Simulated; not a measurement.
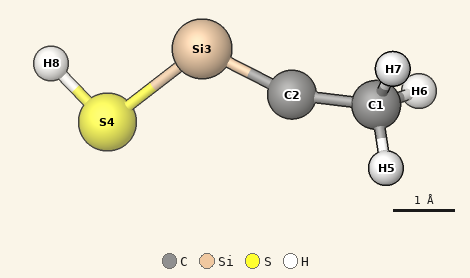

Fig. 1: The structure (ball-and-stick view, seen at a tilt; atoms are numbered from 1 in the order of the input). Bond lengths as drawn: C–C 1.45 Å, C–H 1.11 Å, C–Si 1.68 Å, H–S 1.35 Å and S–Si 2.15 Å.

## Run report: C2H4SSi, phonon calculation

C2H4SSi, SMILES CC#[Si]S, computed with RKS r2SCAN/def2-SVP.

It belongs to a series of runs on one base structure; here: vibrations at the highest image of the band. Figures and captions count atoms from 1; the log counts them from 0 in places.

**The program's output**
```
Engine: dft, aarch64-unknown-linux-gnu
Functional definition: r2SCAN
  parameter k0 = 0.174
  parameter k1 = 0.065
  parameter a1 = 4.9479
  exchange = r2scan_x(k0 = k0, k1 = k1, a1 = a1)
  correlation = r2scan_c
949 factors; their error is unknown
mean field evaluation 1: about -20820.7672 eV, gradient 7.6e1 eV
mean field evaluation 2: about -20651.6326 eV, gradient 1.8e2 eV
mean field evaluation 4: about -20837.3668 eV, gradient 2.3e1 eV
mean field evaluation 8: about -20839.2094 eV, gradient 3.1e-1 eV
mean field evaluation 16: about -20839.1454 eV, gradient 3.3e-4 eV
mean field -20839.14541830 eV, -765.8244688425 hartree, gradient 2.3e-5 eV, S^2 0.000000; 0 other end points of the search recorded, 0 dependent functions left out
the calculation of the forces begins
reference -20839.14542739 eV, -765.8244691764 hartree; 23, 23 occupied and 61, 61 virtual orbitals, 949 factors
these checks for a lower state are left out or cut short: stability, starts, cluster_reference, orbital_swaps, neighbouring_geometries, increment
949 factors; their error is unknown
mean field -20839.14526492 eV, -765.8244632057 hartree, gradient 1.9e-6 eV, S^2 0.000000; 0 other end points of the search recorded, 0 dependent functions left out
[... from here on the field's lines of each further geometry are left out, up to the last ...]
the calculation of the forces begins
reference -20839.14538697 eV, -765.8244676912 hartree; 23, 23 occupied and 61, 61 virtual orbitals, 949 factors
these checks for a lower state are left out or cut short: stability, starts, cluster_reference, orbital_swaps, neighbouring_geometries, increment
949 factors; their error is unknown
mean field -20839.14537038 eV, -765.8244670812 hartree, gradient 2.6e-6 eV, S^2 0.000000; 0 other end points of the search recorded, 0 dependent functions left out
the calculation of the forces begins
reference -20839.14537946 eV, -765.8244674150 hartree; 23, 23 occupied and 61, 61 virtual orbitals, 949 factors
WARN: phonons: modes at or below zero, which the zero-point energy, F, S and C_V leave out: 1, the lowest at -80.89 cm⁻¹. A minimum has none, and a first-order saddle one
Total energy: -20839.14542739 eV, -765.8244691764 hartree
Atom 0 at     0.064895     1.614069    -0.437539 Å, force     0.000846    -0.000119     0.006910 eV/Å
Atom 1 at     0.006444     0.228388    -0.026367 Å, force    -0.003920     0.008137    -0.011561 eV/Å
Atom 2 at     0.308912    -1.146272     0.891746 Å, force     0.000003    -0.009572     0.012500 eV/Å
Atom 3 at    -0.613223    -2.951951     0.179219 Å, force     0.003542     0.003804    -0.005045 eV/Å
Atom 4 at     0.018192     1.655684    -1.544773 Å, force    -0.002147    -0.002193    -0.000146 eV/Å
Atom 5 at    -0.733756     2.262048    -0.031997 Å, force     0.001618     0.000911     0.000016 eV/Å
Atom 6 at     1.046357     2.063502    -0.191653 Å, force     0.000639    -0.000473    -0.004142 eV/Å
Atom 7 at    -0.097812    -3.725469     1.161363 Å, force    -0.000582    -0.000495     0.001468 eV/Å
Dipole moment:     0.112614     0.166298     0.029058 e Å
Vibrations: -80.89 97.53 200.92 250.74 349.56 480.47 727.28 804.05 898.25 992.90 1303.77 1386.40 1411.72 1449.51 2691.29 2972.12 3050.10 3068.31 cm⁻¹, zero-point energy 1.372189 eV
```

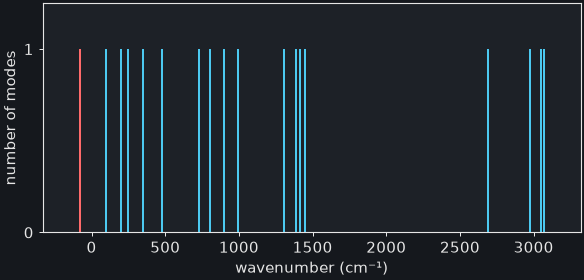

Fig. 2: Harmonic vibrational wavenumbers from the force constants; neighbouring modes closer than 14 cm⁻¹ are counted in one stick, and imaginary ones are drawn at negative wavenumbers. 18 modes from 81i to 3068 cm⁻¹, 1 imaginary beyond 8i (81i cm⁻¹): not a clean minimum; so soft a mode can be a shallow saddle, an incomplete relaxation or noise of the force constants.

This output came from the following input.

**Input file**
```yaml
crystal:
  periodic: [false, false, false]
  atoms:
    - { symbol: C, position_ang: [0.064895, 1.614069, -0.437539] }
    - { symbol: C, position_ang: [0.006444, 0.228388, -0.026367] }
    - { symbol: Si, position_ang: [0.308912, -1.146272, 0.891746] }
    - { symbol: S, position_ang: [-0.613223, -2.951951, 0.179219] }
    - { symbol: H, position_ang: [0.018192, 1.655684, -1.544773] }
    - { symbol: H, position_ang: [-0.733756, 2.262048, -0.031997] }
    - { symbol: H, position_ang: [1.046357, 2.063502, -0.191653] }
    - { symbol: H, position_ang: [-0.097812, -3.725469, 1.161363] }
basis:
  gaussian: { orbitals: def2-SVP }
hamiltonian:
  xc: r2scan
phonons: {}
```

Command:
```bash
dft run input.yaml --threads 2 --pin off --max-ram 3072MiB --backend cpu --events-out ev --progress --plain --runs-dir out
```

**Key numbers**

| quantity | value |
| --- | --- |
| outcome | converged |
| total energy | −20839.1454 eV |
| mean-field energy | −20839.1454 eV |
| largest force (length of the vector) | 0.016 eV/Å |
| hardware | 2 threads of an Arm (aarch64) CPU, shared host |
| wall time | 98 s (CPU time 3.2 min) |
| peak memory | 0.13 GiB |
